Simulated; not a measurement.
Molecular dynamics of AlNH$_{6}$ (part 1 of 3)

AlNH$_{6}$, computed with RKS BLYP/6-31G*.

It belongs to a series of runs on one base structure; here: dynamics from the highest image of the converged band.

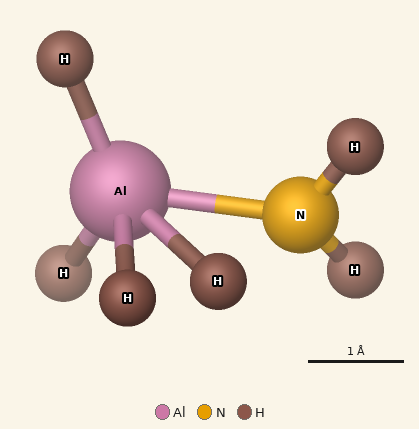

*The structure as given in the input (ball-and-stick view, seen at a tilt). Sticks mark near contacts.*

Bond lengths as drawn: Al–H 1.59 to 1.84 Å, Al–N 1.93 Å and H–N 1.02 Å.

Input file
```yaml
crystal:
  periodic: [false, false, false]
  atoms:
    - { symbol: Al, position_ang: [0.002089, 0.037102, 0.181212] }
    - { symbol: "N", position_ang: [-0.055683, 0.256947, 2.100825] }
    - { symbol: H, position_ang: [-0.869536, -0.012276, 2.66163] }
    - { symbol: H, position_ang: [0.792966, 0.214639, 2.67367] }
    - { symbol: H, position_ang: [1.453161, -0.210164, -0.429062] }
    - { symbol: H, position_ang: [-1.362312, -0.484455, -0.45732] }
    - { symbol: H, position_ang: [-0.196283, 1.856205, 0.403874] }
    - { symbol: H, position_ang: [-0.179603, 1.465199, 1.331569] }
basis:
  gaussian: { orbitals: "6-31G*" }
hamiltonian:
  xc: blyp
md:
  timestep: 0.5
  n_steps: 200
  ensemble: nve
  temperature: 300.0
  initial_velocities: maxwell_boltzmann
  seed: 7979
```

Hardware: 1 thread of Arm Neoverse V2, 24 GiB of memory available, shared host.

Run as:
```bash
dft run input.yaml --threads 1 --pin off --max-ram 2048MiB --backend cpu --events-out ev --progress --plain --runs-dir out
```

Log
```
Engine: dft, aarch64-unknown-linux-gnu
Functional definition: BLYP
  parameter beta = 0.0042
  parameter a = 0.04918
  parameter b = 0.132
  parameter c = 0.2533
  parameter d = 0.349
  exchange = b88_x(beta = beta)
  correlation = lyp_c(a = a, b = b, c = c, d = d)
536 factors; integrals over basis functions are off by at most 6.3e-4 eV
mean field evaluation 1: about -8173.9354 eV, gradient 6.3e1 eV
mean field evaluation 2: about -8143.1811 eV, gradient 1.2e2 eV
mean field evaluation 4: about -8182.0314 eV, gradient 3.3e0 eV
mean field evaluation 8: about -8182.0829 eV, gradient 7.8e-2 eV
mean field -8182.08294711 eV, -300.6860022914 hartree, gradient 2.2e-5 eV, S^2 0.000000; 0 other end points of the search recorded, 0 dependent functions left out
the calculation of the forces begins
reference -8182.08326519 eV, -300.6860139804 hartree; 13, 13 occupied and 33, 33 virtual orbitals, 536 factors
md step     0: t =     0.00 fs  T =   300.0 K  F+E_penalty+E_count = -8182.08294711 eV  E_kin = 0.232668 eV  conserved = -8181.85027912 eV  (22 SCF iters)
these checks for a lower state are left out or cut short: starts, cluster_reference, orbital_swaps, neighbouring_geometries, increment
536 factors; integrals over basis functions are off by at most 6.3e-4 eV
mean field evaluation 16: about -8182.0743 eV, gradient 8.5e-1 eV
mean field -8182.07579717 eV, -300.6857395358 hartree, gradient 2.2e-5 eV, S^2 0.000000; 0 other end points of the search recorded, 0 dependent functions left out
the calculation of the forces begins
reference -8182.07611542 eV, -300.6857512312 hartree; 13, 13 occupied and 33, 33 virtual orbitals, 536 factors
md step     1: t =     0.50 fs  T =   290.9 K  F+E_penalty+E_count = -8182.07579717 eV  E_kin = 0.225623 eV  conserved = -8181.85017404 eV  (21 SCF iters)
[... from here on the SCF iterations and repeated set-up lines of each step are left out, up to the last step ...]
md step     2: t =     1.00 fs  T =   265.6 K  F+E_penalty+E_count = -8182.05569077 eV  E_kin = 0.205977 eV  conserved = -8181.84971338 eV  (22 SCF iters)
md step     3: t =     1.50 fs  T =   233.3 K  F+E_penalty+E_count = -8182.03003834 eV  E_kin = 0.180962 eV  conserved = -8181.84907647 eV  (21 SCF iters)
md step     4: t =     2.00 fs  T =   206.5 K  F+E_penalty+E_count = -8182.00875765 eV  E_kin = 0.160160 eV  conserved = -8181.84859795 eV  (22 SCF iters)
md step     5: t =     2.50 fs  T =   194.2 K  F+E_penalty+E_count = -8181.99919846 eV  E_kin = 0.150645 eV  conserved = -8181.84855336 eV  (21 SCF iters)
md step     6: t =     3.00 fs  T =   197.4 K  F+E_penalty+E_count = -8182.00206069 eV  E_kin = 0.153123 eV  conserved = -8181.84893813 eV  (22 SCF iters)
md step     7: t =     3.50 fs  T =   208.8 K  F+E_penalty+E_count = -8182.01144579 eV  E_kin = 0.161967 eV  conserved = -8181.84947929 eV  (22 SCF iters)
md step     8: t =     4.00 fs  T =   217.9 K  F+E_penalty+E_count = -8182.01888051 eV  E_kin = 0.169016 eV  conserved = -8181.84986438 eV  (22 SCF iters)
md step     9: t =     4.50 fs  T =   216.8 K  F+E_penalty+E_count = -8182.01806821 eV  E_kin = 0.168130 eV  conserved = -8181.84993825 eV  (22 SCF iters)
md step    10: t =     5.00 fs  T =   203.3 K  F+E_penalty+E_count = -8182.00743347 eV  E_kin = 0.157709 eV  conserved = -8181.84972452 eV  (22 SCF iters)
md step    11: t =     5.50 fs  T =   181.3 K  F+E_penalty+E_count = -8181.98995477 eV  E_kin = 0.140612 eV  conserved = -8181.84934243 eV  (21 SCF iters)
md step    12: t =     6.00 fs  T =   157.9 K  F+E_penalty+E_count = -8181.97140710 eV  E_kin = 0.122478 eV  conserved = -8181.84892948 eV  (22 SCF iters)
md step    13: t =     6.50 fs  T =   141.3 K  F+E_penalty+E_count = -8181.95819116 eV  E_kin = 0.109585 eV  conserved = -8181.84860591 eV  (22 SCF iters)
md step    14: t =     7.00 fs  T =   137.9 K  F+E_penalty+E_count = -8181.95537545 eV  E_kin = 0.106916 eV  conserved = -8181.84845985 eV  (21 SCF iters)
md step    15: t =     7.50 fs  T =   150.5 K  F+E_penalty+E_count = -8181.96525311 eV  E_kin = 0.116720 eV  conserved = -8181.84853359 eV  (22 SCF iters)
md step    16: t =     8.00 fs  T =   177.7 K  F+E_penalty+E_count = -8181.98666205 eV  E_kin = 0.137851 eV  conserved = -8181.84881061 eV  (22 SCF iters)
md step    17: t =     8.50 fs  T =   214.1 K  F+E_penalty+E_count = -8182.01525919 eV  E_kin = 0.166043 eV  conserved = -8181.84921586 eV  (22 SCF iters)
md step    18: t =     9.00 fs  T =   251.6 K  F+E_penalty+E_count = -8182.04474348 eV  E_kin = 0.195115 eV  conserved = -8181.84962846 eV  (22 SCF iters)
md step    19: t =     9.50 fs  T =   282.3 K  F+E_penalty+E_count = -8182.06881678 eV  E_kin = 0.218915 eV  conserved = -8181.84990139 eV  (21 SCF iters)
md step    20: t =    10.00 fs  T =   301.2 K  F+E_penalty+E_count = -8182.08351878 eV  E_kin = 0.233621 eV  conserved = -8181.84989784 eV  (23 SCF iters)
md step    21: t =    10.50 fs  T =   309.1 K  F+E_penalty+E_count = -8182.08930177 eV  E_kin = 0.239741 eV  conserved = -8181.84956037 eV  (21 SCF iters)
md step    22: t =    11.00 fs  T =   313.0 K  F+E_penalty+E_count = -8182.09174978 eV  E_kin = 0.242751 eV  conserved = -8181.84899836 eV  (21 SCF iters)
md step    23: t =    11.50 fs  T =   323.9 K  F+E_penalty+E_count = -8182.09972447 eV  E_kin = 0.251225 eV  conserved = -8181.84849932 eV  (21 SCF iters)
md step    24: t =    12.00 fs  T =   351.4 K  F+E_penalty+E_count = -8182.12094340 eV  E_kin = 0.272570 eV  conserved = -8181.84837357 eV  (21 SCF iters)
md step    25: t =    12.50 fs  T =   398.0 K  F+E_penalty+E_count = -8182.15737254 eV  E_kin = 0.308660 eV  conserved = -8181.84871302 eV  (20 SCF iters)
md step    26: t =    13.00 fs  T =   457.2 K  F+E_penalty+E_count = -8182.20388310 eV  E_kin = 0.354574 eV  conserved = -8181.84930933 eV  (21 SCF iters)
md step    27: t =    13.50 fs  T =   517.7 K  F+E_penalty+E_count = -8182.25132126 eV  E_kin = 0.401495 eV  conserved = -8181.84982620 eV  (21 SCF iters)
md step    28: t =    14.00 fs  T =   569.3 K  F+E_penalty+E_count = -8182.29155813 eV  E_kin = 0.441525 eV  conserved = -8181.85003331 eV  (21 SCF iters)
md step    29: t =    14.50 fs  T =   607.6 K  F+E_penalty+E_count = -8182.32110447 eV  E_kin = 0.471207 eV  conserved = -8181.84989738 eV  (21 SCF iters)
md step    30: t =    15.00 fs  T =   634.7 K  F+E_penalty+E_count = -8182.34179856 eV  E_kin = 0.492268 eV  conserved = -8181.84953048 eV  (20 SCF iters)
md step    31: t =    15.50 fs  T =   657.7 K  F+E_penalty+E_count = -8182.35918281 eV  E_kin = 0.510081 eV  conserved = -8181.84910217 eV  (20 SCF iters)
md step    32: t =    16.00 fs  T =   684.8 K  F+E_penalty+E_count = -8182.37987651 eV  E_kin = 0.531104 eV  conserved = -8181.84877294 eV  (20 SCF iters)
md step    33: t =    16.50 fs  T =   722.5 K  F+E_penalty+E_count = -8182.40902962 eV  E_kin = 0.560380 eV  conserved = -8181.84864990 eV  (20 SCF iters)
md step    34: t =    17.00 fs  T =   773.4 K  F+E_penalty+E_count = -8182.44859609 eV  E_kin = 0.599833 eV  conserved = -8181.84876288 eV  (21 SCF iters)
md step    35: t =    17.50 fs  T =   835.2 K  F+E_penalty+E_count = -8182.49682813 eV  E_kin = 0.647762 eV  conserved = -8181.84906650 eV  (20 SCF iters)
md step    36: t =    18.00 fs  T =   901.9 K  F+E_penalty+E_count = -8182.54897093 eV  E_kin = 0.699504 eV  conserved = -8181.84946686 eV  (21 SCF iters)
md step    37: t =    18.50 fs  T =   965.6 K  F+E_penalty+E_count = -8182.59876512 eV  E_kin = 0.748915 eV  conserved = -8181.84985057 eV  (20 SCF iters)
md step    38: t =    19.00 fs  T =  1018.9 K  F+E_penalty+E_count = -8182.64029571 eV  E_kin = 0.790196 eV  conserved = -8181.85010021 eV  (21 SCF iters)
md step    39: t =    19.50 fs  T =  1057.0 K  F+E_penalty+E_count = -8182.66989136 eV  E_kin = 0.819783 eV  conserved = -8181.85010801 eV  (20 SCF iters)
md step    40: t =    20.00 fs  T =  1080.5 K  F+E_penalty+E_count = -8182.68777668 eV  E_kin = 0.837957 eV  conserved = -8181.84981985 eV  (21 SCF iters)
md step    41: t =    20.50 fs  T =  1095.3 K  F+E_penalty+E_count = -8182.69875485 eV  E_kin = 0.849442 eV  conserved = -8181.84931308 eV  (21 SCF iters)
md step    42: t =    21.00 fs  T =  1111.4 K  F+E_penalty+E_count = -8182.71082173 eV  E_kin = 0.861990 eV  conserved = -8181.84883192 eV  (21 SCF iters)
md step    43: t =    21.50 fs  T =  1138.1 K  F+E_penalty+E_count = -8182.73137319 eV  E_kin = 0.882702 eV  conserved = -8181.84867127 eV  (22 SCF iters)
md step    44: t =    22.00 fs  T =  1178.3 K  F+E_penalty+E_count = -8182.76282164 eV  E_kin = 0.913872 eV  conserved = -8181.84894980 eV  (21 SCF iters)
md step    45: t =    22.50 fs  T =  1226.7 K  F+E_penalty+E_count = -8182.80088495 eV  E_kin = 0.951389 eV  conserved = -8181.84949625 eV  (22 SCF iters)
md step    46: t =    23.00 fs  T =  1272.8 K  F+E_penalty+E_count = -8182.83711826 eV  E_kin = 0.987128 eV  conserved = -8181.84999037 eV  (22 SCF iters)
md step    47: t =    23.50 fs  T =  1306.8 K  F+E_penalty+E_count = -8182.86369724 eV  E_kin = 1.013498 eV  conserved = -8181.85019959 eV  (22 SCF iters)
md step    48: t =    24.00 fs  T =  1324.1 K  F+E_penalty+E_count = -8182.87703725 eV  E_kin = 1.026953 eV  conserved = -8181.85008465 eV  (22 SCF iters)
md step    49: t =    24.50 fs  T =  1326.6 K  F+E_penalty+E_count = -8182.87857705 eV  E_kin = 1.028829 eV  conserved = -8181.84974766 eV  (22 SCF iters)
md step    50: t =    25.00 fs  T =  1320.3 K  F+E_penalty+E_count = -8182.87333347 eV  E_kin = 1.023995 eV  conserved = -8181.84933829 eV  (22 SCF iters)
md step    51: t =    25.50 fs  T =  1313.4 K  F+E_penalty+E_count = -8182.86759141 eV  E_kin = 1.018597 eV  conserved = -8181.84899424 eV  (22 SCF iters)
md step    52: t =    26.00 fs  T =  1312.5 K  F+E_penalty+E_count = -8182.86670810 eV  E_kin = 1.017897 eV  conserved = -8181.84881092 eV  (22 SCF iters)
md step    53: t =    26.50 fs  T =  1321.3 K  F+E_penalty+E_count = -8182.87355799 eV  E_kin = 1.024730 eV  conserved = -8181.84882778 eV  (22 SCF iters)
md step    54: t =    27.00 fs  T =  1339.5 K  F+E_penalty+E_count = -8182.88786562 eV  E_kin = 1.038836 eV  conserved = -8181.84902936 eV  (22 SCF iters)
md step    55: t =    27.50 fs  T =  1363.0 K  F+E_penalty+E_count = -8182.90642804 eV  E_kin = 1.057069 eV  conserved = -8181.84935870 eV  (22 SCF iters)
md step    56: t =    28.00 fs  T =  1385.2 K  F+E_penalty+E_count = -8182.92403796 eV  E_kin = 1.074310 eV  conserved = -8181.84972758 eV  (22 SCF iters)
md step    57: t =    28.50 fs  T =  1398.9 K  F+E_penalty+E_count = -8182.93493573 eV  E_kin = 1.084914 eV  conserved = -8181.85002189 eV  (22 SCF iters)
md step    58: t =    29.00 fs  T =  1398.5 K  F+E_penalty+E_count = -8182.93470001 eV  E_kin = 1.084596 eV  conserved = -8181.85010395 eV  (22 SCF iters)
md step    59: t =    29.50 fs  T =  1382.9 K  F+E_penalty+E_count = -8182.92236883 eV  E_kin = 1.072500 eV  conserved = -8181.84986879 eV  (21 SCF iters)
md step    60: t =    30.00 fs  T =  1357.2 K  F+E_penalty+E_count = -8182.90192224 eV  E_kin = 1.052579 eV  conserved = -8181.84934293 eV  (21 SCF iters)
md step    61: t =    30.50 fs  T =  1331.8 K  F+E_penalty+E_count = -8182.88166081 eV  E_kin = 1.032903 eV  conserved = -8181.84875828 eV  (22 SCF iters)
md step    62: t =    31.00 fs  T =  1317.9 K  F+E_penalty+E_count = -8182.87055602 eV  E_kin = 1.022091 eV  conserved = -8181.84846485 eV  (20 SCF iters)
md step    63: t =    31.50 fs  T =  1320.8 K  F+E_penalty+E_count = -8182.87302556 eV  E_kin = 1.024353 eV  conserved = -8181.84867278 eV  (22 SCF iters)
md step    64: t =    32.00 fs  T =  1336.6 K  F+E_penalty+E_count = -8182.88588033 eV  E_kin = 1.036621 eV  conserved = -8181.84925897 eV  (22 SCF iters)
md step    65: t =    32.50 fs  T =  1354.2 K  F+E_penalty+E_count = -8182.90016033 eV  E_kin = 1.050300 eV  conserved = -8181.84986013 eV  (22 SCF iters)
md step    66: t =    33.00 fs  T =  1362.1 K  F+E_penalty+E_count = -8182.90654028 eV  E_kin = 1.056391 eV  conserved = -8181.85014971 eV  (21 SCF iters)
md step    67: t =    33.50 fs  T =  1354.2 K  F+E_penalty+E_count = -8182.90032313 eV  E_kin = 1.050299 eV  conserved = -8181.85002412 eV  (22 SCF iters)
md step    68: t =    34.00 fs  T =  1332.7 K  F+E_penalty+E_count = -8182.88317729 eV  E_kin = 1.033581 eV  conserved = -8181.84959623 eV  (22 SCF iters)
md step    69: t =    34.50 fs  T =  1305.5 K  F+E_penalty+E_count = -8182.86154171 eV  E_kin = 1.012458 eV  conserved = -8181.84908398 eV  (22 SCF iters)
md step    70: t =    35.00 fs  T =  1282.4 K  F+E_penalty+E_count = -8182.84330024 eV  E_kin = 0.994604 eV  conserved = -8181.84869657 eV  (23 SCF iters)
md step    71: t =    35.50 fs  T =  1271.3 K  F+E_penalty+E_count = -8182.83450178 eV  E_kin = 0.985943 eV  conserved = -8181.84855848 eV  (21 SCF iters)
md step    72: t =    36.00 fs  T =  1274.8 K  F+E_penalty+E_count = -8182.83735337 eV  E_kin = 0.988670 eV  conserved = -8181.84868361 eV  (19 SCF iters)
md step    73: t =    36.50 fs  T =  1290.6 K  F+E_penalty+E_count = -8182.84993349 eV  E_kin = 1.000936 eV  conserved = -8181.84899749 eV  (22 SCF iters)
md step    74: t =    37.00 fs  T =  1312.5 K  F+E_penalty+E_count = -8182.86731842 eV  E_kin = 1.017932 eV  conserved = -8181.84938600 eV  (21 SCF iters)
md step    75: t =    37.50 fs  T =  1332.8 K  F+E_penalty+E_count = -8182.88340072 eV  E_kin = 1.033667 eV  conserved = -8181.84973374 eV  (23 SCF iters)
md step    76: t =    38.00 fs  T =  1344.6 K  F+E_penalty+E_count = -8182.89278189 eV  E_kin = 1.042845 eV  conserved = -8181.84993717 eV  (23 SCF iters)
md step    77: t =    38.50 fs  T =  1344.3 K  F+E_penalty+E_count = -8182.89246937 eV  E_kin = 1.042561 eV  conserved = -8181.84990875 eV  (22 SCF iters)
md step    78: t =    39.00 fs  T =  1332.7 K  F+E_penalty+E_count = -8182.88322426 eV  E_kin = 1.033616 eV  conserved = -8181.84960830 eV  (22 SCF iters)
md step    79: t =    39.50 fs  T =  1316.4 K  F+E_penalty+E_count = -8182.87002944 eV  E_kin = 1.020916 eV  conserved = -8181.84911380 eV  (22 SCF iters)
md step    80: t =    40.00 fs  T =  1304.9 K  F+E_penalty+E_count = -8182.86069117 eV  E_kin = 1.012031 eV  conserved = -8181.84865985 eV  (22 SCF iters)
md step    81: t =    40.50 fs  T =  1307.0 K  F+E_penalty+E_count = -8182.86217985 eV  E_kin = 1.013647 eV  conserved = -8181.84853299 eV  (22 SCF iters)
md step    82: t =    41.00 fs  T =  1324.9 K  F+E_penalty+E_count = -8182.87638150 eV  E_kin = 1.027536 eV  conserved = -8181.84884557 eV  (22 SCF iters)
md step    83: t =    41.50 fs  T =  1352.7 K  F+E_penalty+E_count = -8182.89849600 eV  E_kin = 1.049080 eV  conserved = -8181.84941603 eV  (22 SCF iters)
md step    84: t =    42.00 fs  T =  1379.4 K  F+E_penalty+E_count = -8182.91973099 eV  E_kin = 1.069822 eV  conserved = -8181.84990851 eV  (23 SCF iters)
md step    85: t =    42.50 fs  T =  1395.4 K  F+E_penalty+E_count = -8182.93231295 eV  E_kin = 1.082233 eV  conserved = -8181.85008029 eV  (23 SCF iters)
md step    86: t =    43.00 fs  T =  1396.9 K  F+E_penalty+E_count = -8182.93324363 eV  E_kin = 1.083342 eV  conserved = -8181.84990178 eV  (22 SCF iters)
md step    87: t =    43.50 fs  T =  1386.6 K  F+E_penalty+E_count = -8182.92491750 eV  E_kin = 1.075408 eV  conserved = -8181.84950970 eV  (22 SCF iters)
md step    88: t =    44.00 fs  T =  1372.0 K  F+E_penalty+E_count = -8182.91314976 eV  E_kin = 1.064054 eV  conserved = -8181.84909603 eV  (22 SCF iters)
md step    89: t =    44.50 fs  T =  1360.9 K  F+E_penalty+E_count = -8182.90425157 eV  E_kin = 1.055437 eV  conserved = -8181.84881445 eV  (22 SCF iters)
md step    90: t =    45.00 fs  T =  1358.9 K  F+E_penalty+E_count = -8182.90261136 eV  E_kin = 1.053878 eV  conserved = -8181.84873381 eV  (22 SCF iters)
md step    91: t =    45.50 fs  T =  1367.7 K  F+E_penalty+E_count = -8182.90953994 eV  E_kin = 1.060697 eV  conserved = -8181.84884326 eV  (22 SCF iters)
md step    92: t =    46.00 fs  T =  1385.1 K  F+E_penalty+E_count = -8182.92335293 eV  E_kin = 1.074263 eV  conserved = -8181.84908950 eV  (22 SCF iters)
md step    93: t =    46.50 fs  T =  1406.4 K  F+E_penalty+E_count = -8182.94017183 eV  E_kin = 1.090764 eV  conserved = -8181.84940792 eV  (22 SCF iters)
md step    94: t =    47.00 fs  T =  1425.1 K  F+E_penalty+E_count = -8182.95499199 eV  E_kin = 1.105270 eV  conserved = -8181.84972247 eV  (22 SCF iters)
md step    95: t =    47.50 fs  T =  1435.1 K  F+E_penalty+E_count = -8182.96297537 eV  E_kin = 1.113044 eV  conserved = -8181.84993182 eV  (22 SCF iters)
md step    96: t =    48.00 fs  T =  1432.7 K  F+E_penalty+E_count = -8182.96110084 eV  E_kin = 1.111180 eV  conserved = -8181.84992054 eV  (22 SCF iters)
md step    97: t =    48.50 fs  T =  1418.7 K  F+E_penalty+E_count = -8182.94990923 eV  E_kin = 1.100285 eV  conserved = -8181.84962377 eV  (22 SCF iters)
md step    98: t =    49.00 fs  T =  1399.3 K  F+E_penalty+E_count = -8182.93434213 eV  E_kin = 1.085224 eV  conserved = -8181.84911856 eV  (21 SCF iters)
md step    99: t =    49.50 fs  T =  1384.4 K  F+E_penalty+E_count = -8182.92237424 eV  E_kin = 1.073721 eV  conserved = -8181.84865346 eV  (22 SCF iters)
md step   100: t =    50.00 fs  T =  1383.0 K  F+E_penalty+E_count = -8182.92115823 eV  E_kin = 1.072634 eV  conserved = -8181.84852384 eV  (20 SCF iters)
md step   101: t =    50.50 fs  T =  1397.4 K  F+E_penalty+E_count = -8182.93262634 eV  E_kin = 1.083782 eV  conserved = -8181.84884477 eV  (22 SCF iters)
md step   102: t =    51.00 fs  T =  1421.4 K  F+E_penalty+E_count = -8182.95182998 eV  E_kin = 1.102391 eV  conserved = -8181.84943861 eV  (23 SCF iters)
md step   103: t =    51.50 fs  T =  1443.6 K  F+E_penalty+E_count = -8182.96960080 eV  E_kin = 1.119636 eV  conserved = -8181.84996474 eV  (22 SCF iters)
md step   104: t =    52.00 fs  T =  1453.8 K  F+E_penalty+E_count = -8182.97767421 eV  E_kin = 1.127518 eV  conserved = -8181.85015627 eV  (22 SCF iters)
md step   105: t =    52.50 fs  T =  1447.8 K  F+E_penalty+E_count = -8182.97281755 eV  E_kin = 1.122862 eV  conserved = -8181.84995529 eV  (22 SCF iters)
md step   106: t =    53.00 fs  T =  1429.1 K  F+E_penalty+E_count = -8182.95784453 eV  E_kin = 1.108347 eV  conserved = -8181.84949792 eV  (23 SCF iters)
md step   107: t =    53.50 fs  T =  1406.2 K  F+E_penalty+E_count = -8182.93962288 eV  E_kin = 1.090609 eV  conserved = -8181.84901405 eV  (21 SCF iters)
```

Timing: the BLYP/6-31G* dynamics run behind this (8 atoms in its input) took 3.2 min of wall time on one thread of Arm Neoverse V2. The machine was shared with other jobs. The program was a development build.
